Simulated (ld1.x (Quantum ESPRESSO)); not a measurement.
**A PAW potential for C, from input to tests**

Aim: build the potential from the settings below, then test how well it stands in for the atom: other configurations, scattering, ghost states and the plane-wave cutoff that it needs.

Method: ld1.x (Quantum ESPRESSO) 7.5, PBE, scalar-relativistic.

## (1) The design

The settings as typed:

* element: carbon (C, Z = 6)
* type: PAW
* frozen core: [He]
* valence charge: 4
* reference configuration: 2s2 2p2
* partial waves: 2s (bound): rcut 0.85, rcutus 1.10 bohr; 2s channel at -0.55 Ry: rcut 0.85, rcutus 1.10 bohr; 2p (bound): rcut 2.05, rcutus 2.70 bohr; 2p channel at 1.75 Ry: rcut 2.05, rcutus 2.70 bohr; 3d channel at -0.1 Ry: rcut 2.20, rcutus 2.40 bohr; 3d channel at 0.75 Ry: rcut 2.20, rcutus 2.40 bohr
* local potential: all-electron potential smoothed inside 1.05 bohr (lloc = -1)
* core correction: Bessel-smoothed model core, default radius (core density twice the valence density)
* augmentation charge: GAUSS, radius 0.70 bohr

## (2) Generation

Contents of C.in:

```
 &input
   title='C', zed=6., rel=1, dft='PBE', iswitch=3,
   config='[He] 2s2 2p2 3d-2',
   nld=3, rlderiv=2.95, eminld=-3.0, emaxld=5.0, deld=0.02
 /
 &inputp
   pseudotype=3, lpaw=.true., tm=.true., lloc=-1, rcloc=1.05,
   nlcc=.true., new_core_ps=.true.,
   which_augfun='GAUSS', rmatch_augfun=0.70,
   file_pseudopw='C.UPF', file_wfcaegen='ae.wfc', file_wfcncgen='nc.wfc', file_beta='beta', file_chi='chi', file_wfcusgen='us.wfc'
 /
6
2S  1  0   2.00   0.00  0.85  1.10  0.0
2S  1  0   0.00  -0.55  0.85  1.10  0.0
2P  2  1   2.00   0.00  2.05  2.70  0.0
2P  2  1   0.00   1.75  2.05  2.70  0.0
3D  3  2  -2.00  -0.10  2.20  2.40  0.0
3D  3  2  -2.00   0.75  2.20  2.40  0.0
 &test
   configts(1)='2s2 2p2'
 /
```

Run with:

```console
ld1.x < C.in > C.out
```

Output in C.out (without the banner and most projector matrices):

```text
     Program LD1 v.7.5
     --------------------------- All-electron run ----------------------------

     C
     scalar relativistic calculation

     atomic number is  6.00
     dft =PBE   lsd =0 sic =0 latt =0  beta=0.20 tr2=1.0E-14
     Exchange-correlation= PBE
                           (   1   4   3   4   0   0   0)
     mesh =1073 r(mesh) = 100.30751 a.u. xmin = -7.00 dx = 0.01250
     1 Ry =  13.60569312 eV, c = 137.03599908

     n l     nl                  e(Ry)          e(Ha)          e(eV)
     1 0     1S 1( 2.00)       -20.0931       -10.0465      -273.3801
     2 0     2S 1( 2.00)        -1.0107        -0.5053       -13.7509
     2 1     2P 1( 2.00)        -0.3885        -0.1942        -5.2856

     final scf error:  7.5E-15 reached in  29 iterations

     Etot =     -75.529949 Ry,     -37.764975 Ha,   -1027.637314 eV

     Ekin =      75.328024 Ry,      37.664012 Ha,    1024.889976 eV
     Encl =    -176.093472 Ry,     -88.046736 Ha,   -2395.873743 eV
     Eh   =      35.391585 Ry,      17.695793 Ha,     481.527051 eV
     Exc  =     -10.156087 Ry,      -5.078043 Ha,    -138.180598 eV

     normalization and overlap integrals

     s(1S/1S) =  1.000000  <r> =   0.2706  <r2> =    0.0993  r(max) =   0.1730
     s(2S/2S) =  1.000000  <r> =   1.5715  <r2> =    2.9912  r(max) =   1.2162
     s(2P/2P) =  1.000000  <r> =   1.7999  <r2> =    4.2589  r(max) =   1.2011

     ------------------------ End of All-electron run ------------------------

     --------------------- Generating PAW atomic setup --------------------

      Generating local potential from pseudized AE potential:
      Matching radius rcloc =   1.0500

      Local pseudo, rcloc= 1.060 Estimated cut-off energy=    21.15 Ry

      Computing core charge for nlcc:

       r > 0.52 : true rho core
      Core charge pseudized with two Bessel functions
      Integrated core pseudo-charge :   1.16
      Wfc-us  2S rcutus= 1.087  Estimated cut-off energy=    36.66 Ry
      Wfc-us  2S rcutus= 1.087  Estimated cut-off energy=    37.36 Ry
      Wfc-us  2P rcutus= 2.673  Estimated cut-off energy=    11.24 Ry
      Wfc-us  2P rcutus= 2.673  Estimated cut-off energy=    10.38 Ry
      Wfc-us  3D rcutus= 2.419  Estimated cut-off energy=    17.29 Ry
      Wfc-us  3D rcutus= 2.419  Estimated cut-off energy=    18.12 Ry

     Required augmentation: GAUSS   radius:    0.700000
     Message from routine us2paw:
     GAUSS augmentation functions are ususally harder than BESSEL; use BESSEL instead unless you have discontinuity in local potential

     Estimated PAW energy =  -17.765829 Ryd

     The PAW screened D coefficients
     0.95771     0.95385     0.00000     0.00000     0.00000     0.00000
     0.95385     0.94999     0.00000     0.00000     0.00000     0.00000
     0.00000     0.00000    -0.30565    -0.00355     0.00000     0.00000
     0.00000     0.00000    -0.00355     0.28789     0.00000     0.00000
     0.00000     0.00000     0.00000     0.00000    -0.00080    -0.00206
     0.00000     0.00000     0.00000     0.00000    -0.00206    -0.00142

     The PAW descreened D coefficients (US)
     0.86026     0.84673     0.00000     0.00000     0.00000     0.00000
     0.84673     0.83335     0.00000     0.00000     0.00000     0.00000
     0.00000     0.00000     3.52229     2.69723     0.00000     0.00000
     0.00000     0.00000     2.69723     1.52355     0.00000     0.00000
     0.00000     0.00000     0.00000     0.00000    -0.02148    -0.00968
     0.00000     0.00000     0.00000     0.00000    -0.00968     0.00935

     ------------------- End of pseudopotential generation -------------------

     [... the all-electron block is printed once more ...]


     Computing logarithmic derivative in   2.93589
     Computing logarithmic derivative in   2.93589
     Computing the partial wave expansion
     R is outside the sphere for l=    0 j= 0.00
     R is outside the sphere for l=    0 j= 0.00
     R is outside the sphere for l=    1 j= 0.00
     R is outside the sphere for l=    1 j= 0.00
     R is outside the sphere for l=    2 j= 0.00
     R is outside the sphere for l=    2 j= 0.00

     ---------------------- Testing the pseudopotential ----------------------

     C
     scalar relativistic calculation

     atomic number is  6.00   valence charge is  4.00
     dft = SLA  PW   PBX  PBC   lsd =0 sic =0 latt =0  beta=0.20 tr2=1.0E-14
     mesh =1073 r(mesh) = 100.30751 xmin = -7.00 dx = 0.01250

     n l     nl             e AE (Ry)        e PS (Ry)    De AE-PS (Ry)
     1 0     2S   1( 2.00)       -1.01067       -1.01068        0.00001
     2 1     2P   1( 2.00)       -0.38849       -0.38849       -0.00000

     eps = 4.7E-15  iter =  4

     Etot =     -75.529949 Ry,     -37.764975 Ha,   -1027.637314 eV
     Etotps =   -17.765850 Ry,      -8.882925 Ha,    -241.716703 eV

     Ekin =      11.490123 Ry,       5.745062 Ha,     156.331088 eV
     Encl =     -27.864946 Ry,     -13.932473 Ha,    -379.121904 eV
     Ehrt =       8.765059 Ry,       4.382530 Ha,     119.254708 eV
     Ecxc =     -10.156086 Ry,      -5.078043 Ha,    -138.180596 eV
     (Ecc =      -2.571609 Ry,      -1.285804 Ha,     -34.988520 eV)

     ---------------------- End of pseudopotential test ----------------------
```

Wall time 1 s (1 thread of Neoverse-V1, shared host). This counts the later configuration tests of the new file too.

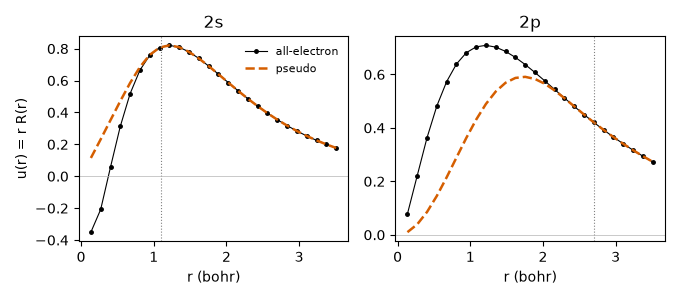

All-electron and pseudo partial waves (2s, 2p), with the matching radii dotted. The curves join 26 sampled radii.

## (3) Testing the new file in other configurations

Contents of C.test.in:

```
 &input
   title='C', zed=6., rel=1, dft='PBE', iswitch=2,
   config='[He] 2s2 2p2 3d-2'
 /
 &test
   file_pseudo='C.UPF', nconf=8,
   configts(1)='2s2 2p2',
   configts(2)='2s2 2p1',
   configts(3)='2s2 2p0',
   configts(4)='2s1 2p0',
   configts(5)='2s1 2p3',
   configts(6)='2s0 2p4',
   configts(7)='2s2 2p2.3',
   configts(8)='2s1 2p2'
 /
```

Run with:

```console
ld1.x < C.test.in > C.test.out
```

C.test.out, the pseudopotential blocks, cut to the lines that bear on the results:

```text
     ---------------------- Testing the pseudopotential ----------------------

     C
     scalar relativistic calculation

     atomic number is  6.00   valence charge is  4.00
     dft =SLA  PW   PBX  PBC   lsd =0 sic =0 latt =0  beta=0.20 tr2=1.0E-14
     mesh =1073 r(mesh) = 100.30751 xmin = -7.00 dx = 0.01250

     n l     nl             e AE (Ry)        e PS (Ry)    De AE-PS (Ry)
     1 0     2S   1( 2.00)       -1.01067       -1.01068        0.00001
     2 1     2P   1( 2.00)       -0.38849       -0.38849       -0.00000

     eps = 4.6E-15  iter =  4

     Etot =     -75.529950 Ry,     -37.764975 Ha,   -1027.637315 eV
     Etotps =   -17.765850 Ry,      -8.882925 Ha,    -241.716703 eV

     Ekin =      11.490123 Ry,       5.745062 Ha,     156.331088 eV
     Encl =     -27.864946 Ry,     -13.932473 Ha,    -379.121904 eV
     Ehrt =       8.765059 Ry,       4.382530 Ha,     119.254708 eV
     Ecxc =     -10.156086 Ry,      -5.078043 Ha,    -138.180596 eV
     (Ecc =      -2.571609 Ry,      -1.285804 Ha,     -34.988520 eV)

     ---------------------- End of pseudopotential test ----------------------

     ---------------------- Testing the pseudopotential ----------------------

     C
     [...]
     n l     nl             e AE (Ry)        e PS (Ry)    De AE-PS (Ry)
     1 0     2S   1( 2.00)       -1.89321       -1.89606        0.00286
     2 1     2P   1( 1.00)       -1.24984       -1.24818       -0.00166

     eps = 8.1E-15  iter = 53

     Etot =     -74.731642 Ry,     -37.365821 Ha,   -1016.775790 eV
     Etotps =   -16.967962 Ry,      -8.483981 Ha,    -230.860882 eV
     dEtot_ae =       0.798307 Ry
     dEtot_ps =       0.797888 Ry,   Delta E=       0.000419 Ry

     [...]
     ---------------------- End of pseudopotential test ----------------------
```

6 tests gave no usable energy difference (2s2 2p0; 2s1 2p0; 2s1 2p3; 2s0 2p4; others); the test run stopped with "negative rho".

Excitation and ionisation energies from 2s2 2p2, with the error of the potential.

| valence configuration | charge | ΔE all-electron (eV) | error AE − PS (meV) |
| --- | --- | --- | --- |
| 2s2 2p1 | +1 | 10.862 | +5.7 |

## (4) Does it scatter like the atom?

Taken from the files of the generation run. The phase is arctan(r·u′/u) with u = r·R, unwrapped, with energies in Ry. A pole is an energy at which the radial function vanishes at the test radius. The pseudo phase is shifted by a multiple of π to meet the all-electron one at the reference energy. Levels narrower than the energy grid can be missing from the poles. Left out: d, where the overlap operator is not positive , so their phases aren't trusted. The last column is the largest difference on the grid between −1 and +1 Ry.

| channel | radius (bohr) | reference (Ry) | poles AE | poles PS | window around the reference with phases within 0.05 rad (Ry) | largest difference near zero (rad) |
| --- | --- | --- | --- | --- | --- | --- |
| s | 2.94 | -1.01 | -0.83, 3.46 | -0.83, 3.45 | the whole range | 0.001 |
| p | 2.94 | -0.39 | -0.14, 3.47 | -0.14, 3.38 | below 4.5 | 0.004 |

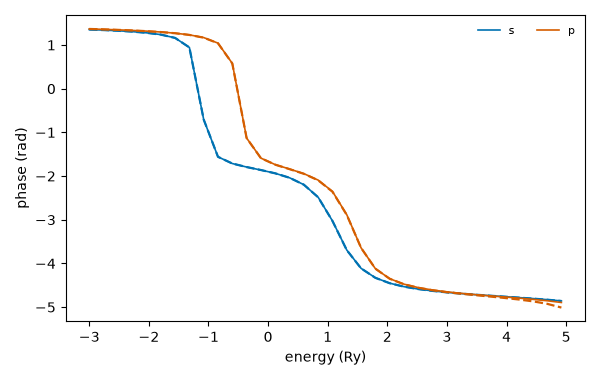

All-electron (solid) and pseudo (dashed) phases against energy.

## (5) Plane-wave convergence, by spherical Bessel functions

This step uses the generator's waves and projectors in a separate script. Basis: spherical Bessel functions vanishing at 20 bohr, q² up to the cutoff; potential fixed at the reference.

No cutoffs are read. The overlap operator is not positive in d (lowest eigenvalue -8.919), so the test is not defined there. The ghost test is not conclusive.

## (6) What came out

| quantity | value |
| --- | --- |
| cutoffs | not determined |
| bound ghosts | not determined |
| largest test error (AE − PS) | +5.7 meV, for 2s2 2p1 (6 tests unsolved) |
| largest phase difference near zero energy, channels read | 0.004 rad |
| lowest eigenvalue of the overlap (Bessel basis) | -8.919 (d) |

In words: The overlap operator is not positive definite in d, so a plane-wave run would break down once the basis is large enough. The worst unpolarised test, 2s2 2p1, is off by 5.7 meV on 10.9 eV; by total energies transferability rates as good where solved. The test run broke off, so later configurations gave nothing; the verdict rests on few tests. No cutoffs are read. Ghosts could not be judged. Near zero energy the phases of the channels with partial waves that could be evaluated agree within 0.004 rad.
